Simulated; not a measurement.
## Phonons of BMoAu in the AlB2 type

Question: is the lattice of BMoAu in the AlB2 type stable, and if so, what are its coupling constant and resistivity?

Main program and level: unnamed code; DFT PBE, scalar-relativistic, plane waves, PAW; PAW set soft_1.

The structure was built from a prototype and need not be the compound's stable phase.

## (1) The structure

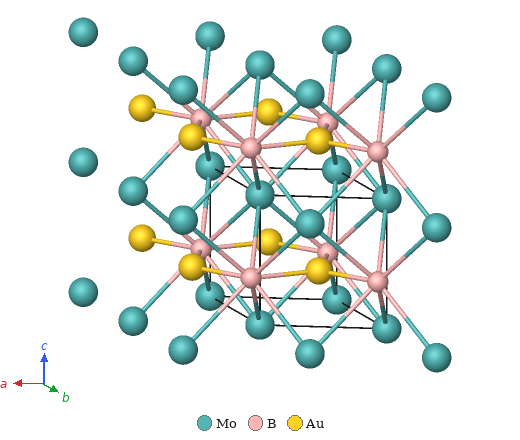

The starting structure, seen from a free direction (molybdenum teal, boron pink, gold yellow). 2×2×2 cells are drawn. Bonds to atoms that aren't drawn are left out. Some periodic images of atoms are drawn too.

## (2) Rough relaxation

The start is far from rest, so a relaxation with loose thresholds does the first part.

input.yaml

```yaml
crystal:
  lattice:
    - [3.51845, 0.0, 0.0]
    - [-1.75923, 3.04707, 0.0]
    - [0.0, 0.0, 3.69437]
  atoms:
    - { symbol: Mo, position: [0.0, 0.0, 0.0] }
    - { symbol: B, position: [0.33333333, 0.66666667, 0.5] }
    - { symbol: Au, position: [0.66666667, 0.33333333, 0.5] }
kpoints:
  mp_grid: { grid: [6, 6, 6] }
hamiltonian:
  xc: pbe
  pseudopotentials: { kind: paw, paw: { folder: soft_1 } }
scf:
  occupations: { method: gaussian, width: 0.1 }
output:
  forces: true
  stress: true
  eigenvalues: true
relax:
  adjacent_minimum: "off"
  f_tol: 0.05
  max_steps: 80
  cell: { stress_tol: 0.5 }
```

On the command line:

```sh
> dft run input.yaml --threads 4 --pin off --max-ram 12288MiB --backend cpu --events-out ev --progress --plain --runs-dir out
```

Numbers of over 12 decimals in the logs are rounded to 6 here.

Output:

```text
The last accepted step is kept in <dir> (removed where the run ends without a failure and the disk answers)
Engine: dft, x86_64-unknown-linux-gnu
Pseudopotentials: kind: paw
Pseudopotential: Mo, paw, valence charge 14, recommended cutoff 420 eV (normal), soft_1/Mo.paw
Pseudopotential: B, paw, valence charge 3, recommended cutoff 420 eV (normal), soft_1/B.paw
Pseudopotential: Au, paw, valence charge 19, recommended cutoff 420 eV (normal), soft_1/Au.paw
Functional definition: PBE
  parameter kappa = 0.804
  parameter beta = 0.066725
  exchange = pbe_x(kappa = kappa, mu = beta*pi^2/3)
  correlation = pbe_c(beta = beta)
Crystal: 3 atoms, lattice volume = 39.607 Å³
Basis set: ecut = 420 eV, 775 PW (Γ), exchange–correlation on 48×48×50 points (8 copies of the dense FFT grid, shifted against one another)
Bands: 22, of which v1, the nominal top of the filled ones, is band 18 counted from 1 (17 counted from 0)
Symmetry: 12 space group operations
Space group: P-6m2 (ITA 187), of the structure as read, at distance tolerance 3.4e-5 Å
k-points: 28 of 216 (time reversal used)
Non-local potential: Mo, projectors of the file, l = 0: 3, l = 1: 2, l = 2: 2, l = 3: 1
Non-local potential: B, projectors of the file, l = 0: 2, l = 1: 2, l = 2: 1
Non-local potential: Au, projectors of the file, l = 0: 3, l = 1: 2, l = 2: 2, l = 3: 1
PAW form: soft (Blöchl's): semilocal exchange-correlation on the pseudo side does not see the compensation charge
PAW one-centre angular grid: Mo, 590 points (default); XC on 64 Gauss nodes
PAW one-centre angular grid: B, 110 points (default); XC on 64 Gauss nodes
PAW one-centre angular grid: Au, 590 points (default); XC on 64 Gauss nodes
Initial density: superposition of atomic densities (chi_scale 0.1, normalization cell, long waves kept (reshape's long-wave potential 0.00 eV rms))
Initial wavefunctions: pseudopotential atomic-orbital guess
Functional: x = pbe(κ = 0.804, μ = 0.219515), c = pbe(β = 0.066725)
SCF iter   1: F=—  HF=-18265.422362 eV  |F-HF|=—  |Δ(HF+E_count)|=         —  Δρ=1.82e-1  dr2=1.81e1  ethr=3.10e-3  ⟨swp⟩=4.1  Hψ=2290  notcnv=0
preconditioner: auto → Kerker (q_TF=auto, 2.685 Å⁻¹)  [metal: Δε(μ)=0.018 eV  Ē_g=7.064 eV  σ=0.100 eV  W_gap=0.10  n_scr=20 (ndim 8)  ℏωp=26.4 eV  f_vac=0.000  D(μ)=0.42/eV (n_scr^D=0)]
SCF iter   2: F=—  HF=-18262.181812 eV  |F-HF|=—  |Δ(HF+E_count)|=    3.24e0  Δρ=8.53e-2  dr2=4.15e0  ethr=3.10e-3  ⟨swp⟩=2.1  Hψ=1403  notcnv=0
preconditioner: auto → Resta (q_TF=auto, 2.685 Å⁻¹)  ε∞=14.4  [insulator: Δε(μ)=0.140 eV  Ē_g=7.210 eV  σ=0.100 eV  W_gap=0.59  n_scr=20 (ndim 8)  ℏωp=26.4 eV  f_vac=0.000  D(μ)=0.33/eV (n_scr^D=0)  ε∞_Penn≈14.4]
SCF iter   3: F=—  HF=-18261.158854 eV  |F-HF|=—  |Δ(HF+E_count)|=    1.02e0  Δρ=1.51e-2  dr2=1.24e-1  ethr=3.10e-3  ⟨swp⟩=2.1  Hψ=1150  notcnv=0
SCF iter   4: F=—  HF=-18261.133428 eV  |F-HF|=—  |Δ(HF+E_count)|=   2.54e-2  Δρ=3.12e-3  dr2=3.42e-3  ethr=3.44e-4  ⟨swp⟩=2.5  Hψ=1104  notcnv=0
SCF iter   5: F=—  HF=-18261.132558 eV  |F-HF|=—  |Δ(HF+E_count)|=   8.70e-4  Δρ=6.98e-4  dr2=2.66e-4  ethr=9.49e-6  ⟨swp⟩=2.4  Hψ=1083  notcnv=0
SCF iter   6: F=—  HF=-18261.132495 eV  |F-HF|=—  |Δ(HF+E_count)|=   6.31e-5  Δρ=1.80e-4  dr2=2.04e-5  ethr=7.39e-7  ⟨swp⟩=2.0  Hψ=850  notcnv=0
SCF iter   7: F=—  HF=-18261.132497 eV  |F-HF|=—  |Δ(HF+E_count)|=   1.42e-6  Δρ=3.32e-5  dr2=3.78e-7  ethr=5.67e-8  ⟨swp⟩=2.1  Hψ=849  notcnv=0
SCF iter   8: F=-18261.132497 eV  HF=-18261.132497 eV  |F-HF|=1.03e-8  |Δ(HF+E_count)|=   4.60e-8  Δρ=7.17e-6  dr2=1.99e-8  ethr=2.78e-10  ⟨swp⟩=5.0  Hψ=2683  notcnv=0
SCF 1 converged in 8 iterations: F = -18261.132497 eV  dr2 = 1.99e-8
  greatest PAW one-centre occupation: 1.000 electrons in one spin orbital (limit 2), on the Au atom at site 2 (counted from 0), in its partial waves of l = 0
relax step   1: F+E_penalty+E_count = -18261.13249665 eV  Δ(F+E_penalty+E_count) = +0.000e0 eV  max|allowed force component| = 1.604e-16 eV/Å  Δτ_max = 0.0000 Å  P = +13.910 GPa  Ω = 39.607 Å³  (8 SCF iters, dr2 threshold 1.00e-7 eV, accepted)
Crystal: 3 atoms, lattice volume = 42.192 Å³
Basis set: ecut = 420 eV, 829 PW (Γ), exchange–correlation on 48×48×50 points (8 copies of the dense FFT grid, shifted against one another)
Initial density: handed on by an earlier stage of this run
Initial wavefunctions: those handed on with the density
iter 1 solved again at ethr=4.76e-4 eV; its pass at ethr=3.10e-3 eV (dr2=1.71e-1 eV) is discarded
SCF iter   1: F=—  HF=-18261.342047 eV  |F-HF|=—  |Δ(HF+E_count)|=         —  Δρ=1.63e-2  dr2=1.74e-1  ethr=4.76e-4  ⟨swp⟩=1.0  Hψ=3178  notcnv=0
preconditioner: auto → Kerker (q_TF=auto, 2.657 Å⁻¹)  [metal: Δε(μ)=0.089 eV  Ē_g=7.134 eV  σ=0.100 eV  W_gap=0.45  n_scr=20 (ndim 8)  ℏωp=25.6 eV  f_vac=0.000  D(μ)=0.39/eV (n_scr^D=0)]
SCF iter   2: F=—  HF=-18261.308504 eV  |F-HF|=—  |Δ(HF+E_count)|=   3.35e-2  Δρ=8.41e-3  dr2=4.70e-2  ethr=4.76e-4  ⟨swp⟩=1.8  Hψ=676  notcnv=0
SCF iter   3: F=—  HF=-18261.295834 eV  |F-HF|=—  |Δ(HF+E_count)|=   1.27e-2  Δρ=1.48e-3  dr2=1.14e-3  ethr=1.31e-4  ⟨swp⟩=2.0  Hψ=948  notcnv=0
SCF iter   4: F=—  HF=-18261.295550 eV  |F-HF|=—  |Δ(HF+E_count)|=   2.84e-4  Δρ=3.13e-4  dr2=7.16e-5  ethr=3.16e-6  ⟨swp⟩=1.7  Hψ=921  notcnv=0
SCF iter   5: F=—  HF=-18261.295543 eV  |F-HF|=—  |Δ(HF+E_count)|=   6.51e-6  Δρ=8.07e-5  dr2=4.86e-6  ethr=1.99e-7  ⟨swp⟩=2.0  Hψ=891  notcnv=0
SCF iter   6: F=-18261.295542 eV  HF=-18261.295542 eV  |F-HF|=5.27e-9  |Δ(HF+E_count)|=   1.19e-6  Δρ=1.55e-5  dr2=7.82e-8  ethr=8.33e-10  ⟨swp⟩=3.2  Hψ=2603  notcnv=0
SCF 2 converged in 6 iterations: F = -18261.295542 eV  dr2 = 7.82e-8
relax step   2: F+E_penalty+E_count = -18261.29554227 eV  Δ(F+E_penalty+E_count) = -1.630e-1 eV  max|allowed force component| = 2.899e-16 eV/Å  Δτ_max = 0.0000 Å  P = -2.785 GPa  Ω = 42.192 Å³  energy of the carried Pulay correction = -1.489e-3 eV  (6 SCF iters, dr2 threshold 3.00e-7 eV, accepted)
Crystal: 3 atoms, lattice volume = 41.345 Å³
Basis set: ecut = 420 eV, 827 PW (Γ), exchange–correlation on 48×48×50 points (8 copies of the dense FFT grid, shifted against one another)
iter 1 solved again at ethr=2.08e-5 eV; its pass at ethr=3.10e-3 eV (dr2=7.49e-3 eV) is discarded
SCF iter   1: F=—  HF=-18261.347479 eV  |F-HF|=—  |Δ(HF+E_count)|=         —  Δρ=4.90e-3  dr2=7.56e-3  ethr=2.08e-5  ⟨swp⟩=2.0  Hψ=3380  notcnv=0
preconditioner: auto → Resta (q_TF=auto, 2.666 Å⁻¹)  ε∞=14.3  [insulator: Δε(μ)=0.155 eV  Ē_g=7.073 eV  σ=0.100 eV  W_gap=0.71  n_scr=20 (ndim 8)  ℏωp=25.8 eV  f_vac=0.000  D(μ)=0.37/eV (n_scr^D=0)  ε∞_Penn≈14.3]
SCF iter   2: F=—  HF=-18261.345940 eV  |F-HF|=—  |Δ(HF+E_count)|=   1.54e-3  Δρ=2.58e-3  dr2=2.46e-3  ethr=2.08e-5  ⟨swp⟩=1.0  Hψ=616  notcnv=0
SCF iter   3: F=—  HF=-18261.345310 eV  |F-HF|=—  |Δ(HF+E_count)|=   6.30e-4  Δρ=4.30e-4  dr2=8.56e-5  ethr=6.83e-6  ⟨swp⟩=2.5  Hψ=905  notcnv=0
SCF iter   4: F=—  HF=-18261.345288 eV  |F-HF|=—  |Δ(HF+E_count)|=   2.24e-5  Δρ=7.29e-5  dr2=2.20e-6  ethr=2.38e-7  ⟨swp⟩=2.1  Hψ=902  notcnv=0
iter 5 did not close the SCF: its close was put off for the readings that it lacked (scf_convergence_deferred on its scf_iter line)
SCF iter   5: F=-18261.345288 eV  HF=-18261.345288 eV  |F-HF|=2.12e-8  |Δ(HF+E_count)|=   1.48e-7  Δρ=1.77e-5  dr2=8.68e-8  ethr=6.12e-9  ⟨swp⟩=2.1  Hψ=920  notcnv=0
SCF iter   6: F=-18261.345288 eV  HF=-18261.345288 eV  |F-HF|=3.53e-9  |Δ(HF+E_count)|=   2.93e-9  Δρ=3.80e-6  dr2=6.52e-9  ethr=2.41e-10  ⟨swp⟩=2.0  Hψ=2110  notcnv=0
SCF 3 converged in 6 iterations: F = -18261.345288 eV  dr2 = 6.52e-9
relax step   3: F+E_penalty+E_count = -18261.34528766 eV  Δ(F+E_penalty+E_count) = -4.975e-2 eV  max|allowed force component| = 1.388e-16 eV/Å  Δτ_max = 0.0000 Å  P = +0.006 GPa  Ω = 41.345 Å³  energy of the carried Pulay correction = -1.086e-3 eV  (6 SCF iters, dr2 threshold 3.00e-7 eV, accepted)
[...]
relax step   4: F+E_penalty+E_count = -18261.35003633 eV  Δ(F+E_penalty+E_count) = -4.749e-3 eV  max|allowed force component| = 2.035e-16 eV/Å  Δτ_max = 0.0000 Å  P = +0.364 GPa  Ω = 41.176 Å³  energy of the carried Pulay correction = -1.015e-3 eV  (6 SCF iters, dr2 threshold 3.00e-7 eV, accepted)
[...]
relax step   5: F+E_penalty+E_count = -18261.35054509 eV  Δ(F+E_penalty+E_count) = -5.088e-4 eV  max|allowed force component| = 3.207e-16 eV/Å  Δτ_max = 0.0000 Å  P = +0.093 GPa  Ω = 41.191 Å³  energy of the carried Pulay correction = -1.032e-3 eV  (6 SCF iters, dr2 threshold 3.00e-7 eV, accepted)
Basis set: ecut = 420 eV, 827 PW (Γ), exchange–correlation on 50×50×48 points (8 copies of the dense FFT grid, shifted against one another)
Initial wavefunctions: pseudopotential atomic-orbital guess (no wavefunctions were taken with the density)
iter 1 solved again at ethr=5.70e-8 eV; its pass at ethr=3.10e-3 eV (dr2=2.05e-5 eV) is discarded
SCF iter   1: F=—  HF=-18261.351707 eV  |F-HF|=—  |Δ(HF+E_count)|=         —  Δρ=9.21e-4  dr2=1.04e-5  ethr=5.70e-8  ⟨swp⟩=3.0  Hψ=3993  notcnv=0
preconditioner: auto → none  [metal: Δε(μ)=0.105 eV  Ē_g=7.068 eV  σ=0.100 eV  W_gap=0.48  n_scr=8 (ndim 8)  ℏωp=25.9 eV  f_vac=0.000  D(μ)=0.62/eV (n_scr^D=0)]
SCF iter   2: F=—  HF=-18261.352230 eV  |F-HF|=—  |Δ(HF+E_count)|=   5.24e-4  Δρ=4.59e-4  dr2=2.46e-6  ethr=2.90e-8  ⟨swp⟩=1.0  Hψ=616  notcnv=0
SCF iter   3: F=—  HF=-18261.352386 eV  |F-HF|=—  |Δ(HF+E_count)|=   1.55e-4  Δρ=2.05e-5  dr2=4.50e-8  ethr=6.83e-9  ⟨swp⟩=1.8  Hψ=804  notcnv=0
iter 4 did not close the SCF: its close was put off for the readings that it lacked (scf_convergence_deferred on its scf_iter line)
SCF iter   4: F=-18261.352386 eV  HF=-18261.352386 eV  |F-HF|=4.13e-9  |Δ(HF+E_count)|=   2.52e-7  Δρ=3.24e-6  dr2=9.64e-10  ethr=1.25e-10  ⟨swp⟩=2.1  Hψ=985  notcnv=0
iter 5 did not close the SCF: its close was put off for the readings that it lacked (scf_convergence_deferred on its scf_iter line)
SCF iter   5: F=-18261.352386 eV  HF=-18261.352386 eV  |F-HF|=2.18e-11  |Δ(HF+E_count)|=   4.50e-9  Δρ=4.91e-7  dr2=4.24e-11  ethr=2.68e-12  ⟨swp⟩=2.0  Hψ=1084  notcnv=0
SCF iter   6: F=-18261.352386 eV  HF=-18261.352386 eV  |F-HF|=3.64e-12  |Δ(HF+E_count)|=  2.91e-11  Δρ=1.20e-7  dr2=1.83e-12  ethr=1.00e-12  ⟨swp⟩=2.0  Hψ=1552  notcnv=0
SCF 6 converged in 6 iterations: F = -18261.352386 eV  dr2 = 1.83e-12
relax step   6: F+E_penalty+E_count = -18261.35238601 eV  Δ(F+E_penalty+E_count) = -1.841e-3 eV  max|allowed force component| = 2.837e-16 eV/Å  Δτ_max = 0.0000 Å  P = +0.110 GPa  Ω = 41.191 Å³  stress off target by 1.86e-1 GPa  SCF on the basis re-selected at this cell (its energy is not comparable with the rows above)  (6 SCF iters)
basis re-selected at this cell: Δ(F+E_penalty+E_count) = -1.841e-3 eV, ΔP = +0.017 GPa vs the last step (what re-selecting the basis moved, of the pressure what is left beyond the Pulay correction that the steps carried, after the strain that the cell walked since its last selection, with what the two solves' SCF thresholds leave and, on support functions, any second-order correction that the steps lacked; it is no measure of the basis error at this ecutwfc). The dense FFT grid was sized anew with the basis: this SCF ran on 25×25×24 points, the steps before it on 24×24×25, so part of this shift can come from that change (see relax.cell in the input reference). [rest of the remark cut]
SCF converged after 6 iterations
Free energy (F): -18261.352386 eV
Harris-Foulkes:  -18261.352386 eV  (|F-HF|=3.64e-12)
Internal energy: -18261.349308 eV  (E = F + TS)
E sigma→0 (E₀):  -18261.350847 eV
Entropy (-TS):   -0.003078 eV (-1.026 meV/atom)
Fermi energy:    18.927953 eV
--- Per-component energies (eV) ---
  E_band       = -331.599883
  E_kinetic    = 1040.220547
  E_local      = -2935.499810  (includes V_loc(G=0)·N_el)
  E_nonlocal   = 251.476592
  E_hartree    = 1191.732613
  E_xc         = -423.274433
  E_vxc        = -518.610590  (∫ρ·V_xc dr)
  E_paw        = -13018.079025  (= ΣΔE_a)
  E_vpaw       = -552.653418  (= ΣTr[D̂ρ^β])
  E_aug_tail   = 0.001609  (compensation charges beyond the density's cutoff)
  E_ewald      = -4367.927401
  E_smearing   = -0.003078  (= −TS)
  E_closure    = -0.000000  (closes the sum)
  Σ components = -18261.352386   (vs F -18261.352386, Δ=0.00e0)
--- Forces (eV/Å), atoms counted from 1 ---
  atom   1  Mo    -0.00000000     0.00000000     0.00000000
  atom   2  B      0.00000000     0.00000000     0.00000000
  atom   3  Au     0.00000000    -0.00000000    -0.00000000
  max |Σ_I F_I| component: 2.68e-16 eV/Å
--- Stress (GPa, compression-positive) ---
        0.186316       0.000000       0.000000
        0.000000       0.186316      -0.000000
        0.000000      -0.000000      -0.042732
  P = ⅓ Tr σ = 0.1100 GPa (1.100 kbar)
--- Band table (eV; the first three rows and the last of 28) ---
  k-point 0: bands = [... 14 lower, 16.8777, 16.8777, 17.2700, 18.8742, 19.0373, 19.0373, 23.2156, 23.9767]
  k-point 1: bands = [... 14 lower, 17.0764, 17.0874, 17.0874, 18.4133, 19.2319, 19.2319, 23.1780, 23.6544]
  k-point 2: bands = [... 14 lower, 15.5989, 17.8468, 17.8468, 19.0187, 19.3702, 19.3702, 22.8360, 22.8360]
  k-point 27: bands = [... 14 lower, 14.3730, 15.9161, 16.3068, 16.6689, 19.4620, 21.4622, 21.9400, 22.0634]
--- Relaxed structure (5 steps of the walk, 5 accepted, 1 SCFs on fresh bases) ---
  F+E_penalty+E_count = -18261.35238601 eV   max|allowed force component| = 2.837e-16 eV/Å   (the final SCF, on the basis selected at the relaxed cell)
  cell:  # Å, volume = 41.1907 Å³
    - [3.712659, 3.0460908920167856e-6, 7.017832370732434e-19]
    - [-1.856332, 3.215256, -3.5089211718154972e-19]
    - [7.3687154744515635e-19, 0, 3.450630]
  atoms:
    - { symbol: Mo, position: [0, 0, 0] }
    - { symbol: B, position: [0.333333, 0.666667, 0.5] }
    - { symbol: Au, position: [0.666667, 0.333333, 0.5] }
```

The job ended after 4.2 s (4 threads of AMD EPYC 7B13 (Zen 3), shared host; peak memory 0.42 GiB; 14 s of CPU time).

The steps of the relaxation:

```
step  energy less that of the first step (eV)  largest force component (eV/Å)  pressure (GPa)  volume (Å³)
   1                                   0.0000                          0.0000           13.91        39.61
   2                                  -0.1630                          0.0000           -2.79        42.19
   3                                  -0.2128                          0.0000            0.01        41.34
   4                                  -0.2175                          0.0000            0.36        41.18
   5                                  -0.2180                          0.0000            0.09        41.19
  6*                                  -0.2199                          0.0000            0.11        41.19
```

Relaxation steps marked * repeat the geometry before them on a plane-wave basis chosen anew for their cell, so energy and pressure can jump there.

Forces are held to the 12 operations that the run works with; a distortion that breaks them can't arise in this run.

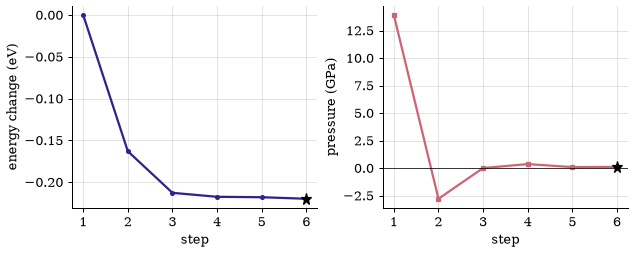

Energy and pressure along the relaxation. Stars mark steps on a basis chosen anew.

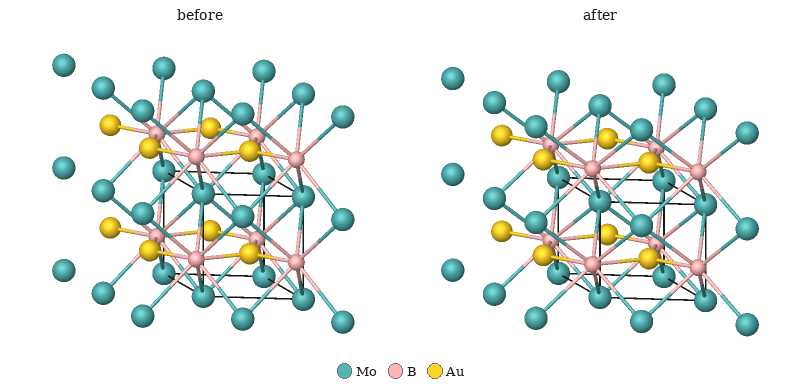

The structure before and after the relaxation, drawn at the same scale. Bonds to atoms that aren't drawn are left out.

```
conventional cell, symmetrised  before  after  change
                         a (Å)   3.518  3.713  +5.5 %
                         b (Å)   3.518  3.713  +5.5 %
                         c (Å)   3.694  3.451  -6.6 %
              volume (Å³/atom)   13.20  13.73  +4.0 %
```

Final coordinates:

```xyz
3
Lattice="3.7127 0.0000 0.0000 -1.8563 3.2153 0.0000 0.0000 0.0000 3.4506" Properties=species:S:1:pos:R:3 pbc="T T T"
Mo    0.0000    0.0000    0.0000
B     0.0000    2.1435    1.7253
Au    1.8563    1.0718    1.7253
```

Numbers from this step:

- pressure: 0.1100 GPa
- volume per atom: 13.73 Å³/atom
- metallic on mesh: yes
- gap on the k-mesh: 0 eV

The largest force is now zero by symmetry and the largest stress component 0.19 GPa.

## (3) Relaxing cell and atoms

The structure is brought to rest under this functional.

input.yaml, the sections that differ from step 2:

```yaml
crystal:
  lattice:
    - [3.7126590919, 3.0461e-06, 0.0]
    - [-1.8563321839, 3.2152555661, 0.0]
    - [0.0, 0.0, 3.450629565]
  atoms:
    - { symbol: Mo, position: [0.0, 0.0, 0.0] }
    - { symbol: B, position: [0.3333333333, 0.6666666667, 0.5] }
    - { symbol: Au, position: [0.6666666667, 0.3333333333, 0.5] }
kpoints:
  mp_grid: { grid: [9, 9, 8] }
relax:
  adjacent_minimum: "off"
  f_tol: 0.005
  max_steps: 80
  cell: { stress_tol: 0.05 }
# hamiltonian, scf, output: as in step 2
```

Output:

```text
[the first part of the log is left out]
  E_vxc        = -518.601436  (∫ρ·V_xc dr)
  E_paw        = -13018.090109  (= ΣΔE_a)
  E_vpaw       = -552.672813  (= ΣTr[D̂ρ^β])
  E_aug_tail   = 0.001607  (compensation charges beyond the density's cutoff)
  E_ewald      = -4368.278928
  E_smearing   = -0.004579  (= −TS)
  E_closure    = -0.000000  (closes the sum)
  Σ components = -18261.359358   (vs F -18261.359358, Δ=0.00e0)
[...]
--- Stress (GPa, compression-positive) ---
        0.012837       0.000000       0.000000
        0.000000       0.012837      -0.000000
        0.000000       0.000000      -0.015459
  P = ⅓ Tr σ = 0.0034 GPa (0.034 kbar)
--- Band table (eV; the first three rows and the last of 60) ---
[...]
--- Relaxed structure (4 steps of the walk, 3 accepted, 1 SCFs on fresh bases) ---
[...]
cell:  # Å, volume = 41.1786 Å³
    - [3.718010, 3.050461014970813e-6, 0]
    - [-1.859007, 3.219889, 1.0278421427340417e-19]
    - [0, 1.1030857152492059e-19, 3.439695]
  atoms:
    - { symbol: Mo, position: [0, 0, 0] }
    - { symbol: B, position: [0.333333, 0.666667, 0.5] }
    - { symbol: Au, position: [0.666667, 0.333333, 0.5] }
```

Wall time 6.2 s (4 threads); peak memory 0.49 GiB.

Relaxation path:

```
step  energy less that of the first step (eV)  largest force component (eV/Å)  pressure (GPa)  volume (Å³)
   1                                   0.0000                          0.0000            0.07        41.19
   2                                  -0.0001                          0.0000            0.18        41.15
   3                                   0.0000                          0.0000           -0.38        41.24
   4                                  -0.0002                          0.0000            0.00        41.18
   5                                  -0.0002                          0.0000            0.00        41.18
```

The log counts 1 steps on a newly chosen plane-wave basis, not all of them marked here; energy and pressure can jump at such steps. Relaxation step 3 was tried and not accepted.

```
conventional cell, symmetrised  before  after  change
                         a (Å)   3.713  3.718  +0.1 %
                         b (Å)   3.713  3.718  +0.1 %
                         c (Å)   3.451  3.440  -0.3 %
              volume (Å³/atom)   13.73  13.73  -0.0 %
```

Final coordinates:

```
Mo B Au
1.0
     3.71801    0.00000    0.00000
    -1.85901    3.21989    0.00000
     0.00000    0.00000    3.43970
Mo B Au
1 1 1
Direct
  0.00000 0.00000 0.00000
  0.33333 0.66667 0.50000
  0.66667 0.33333 0.50000
```

Numbers from this step:

```yaml
pressure: 0.003405 GPa
```

The largest force is now zero by symmetry and the largest stress component 0.015 GPa.

[end of part 1 of 3]

[Logs are printed without paths, hosts, clocks, repeated set-up lines and the standing remarks that a program may print on its own settings, such as how far it seeks lower states.]

[Hosts, paths, dates, database ids (printed as entryN), source tags and the programs' standing remarks are cut or masked in the printed files.]
